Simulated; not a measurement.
# Phonon dispersion of BeH₂

BeH₂, trigonal, space group P3̄m1 (No. 164), a = 2.289 Å and c = 3.917 Å. The plot shows phonons computed with LDA by linear response on a 6 × 6 × 4 mesh of wavevectors (a plane-wave cutoff of 420 eV and 12 × 12 × 8 k-points), at the computed lattice constants.

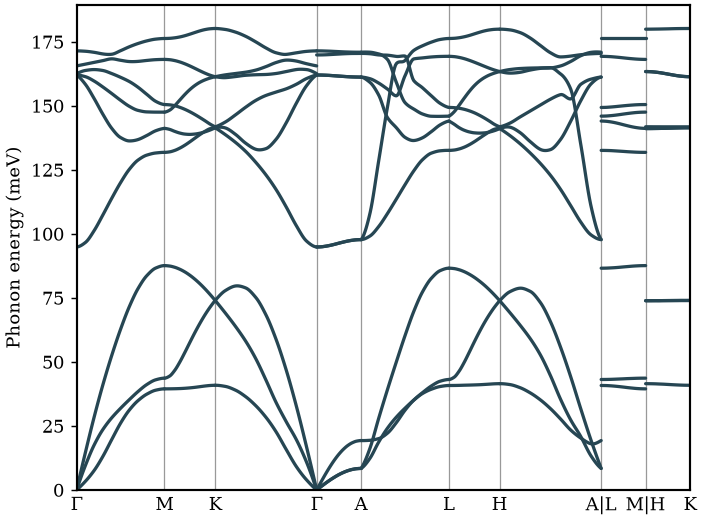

With three atoms in the primitive cell there are nine branches, three of them acoustic. On the lines shown the spectrum ends at 180.2 meV, at K. Along Γ–A, for example, the two lowest branches coincide: they are the transverse acoustic pair, which reaches 8.4 meV at A.

| point | frequencies (meV) |
| --- | --- |
| Γ (from M) | 0.0 (3×), 94.9, 162.0 (2×), 162.6, 165.6, 171.4 |
| M | 39.5, 43.6, 87.6, 131.8, 141.2, 147.5, 150.5, 168.1, 176.3 |
| K | 40.9, 74.0 (2×), 141.4 (2×), 141.8, 161.3 (2×), 180.2 |
| A | 8.4 (2×), 19.3, 97.7 (2×), 161.2 (2×), 170.4, 170.9 |
| L | 40.8, 43.1, 86.6, 132.6, 144.0, 146.0, 149.3, 169.3, 176.3 |
| H | 41.5, 73.9 (2×), 141.1 (2×), 141.8, 163.4 (2×), 179.9 |

This is a hypothetical crystal: its structure was drawn up for calculations, not measured.

The run (DFPT phonons, LDA, BeH2, 3 atoms, k-mesh 12×12×8, cutoff 420 eV, q-mesh 6×6×4) took 77 s on 8 threads of Arm Neoverse V1, shared host.
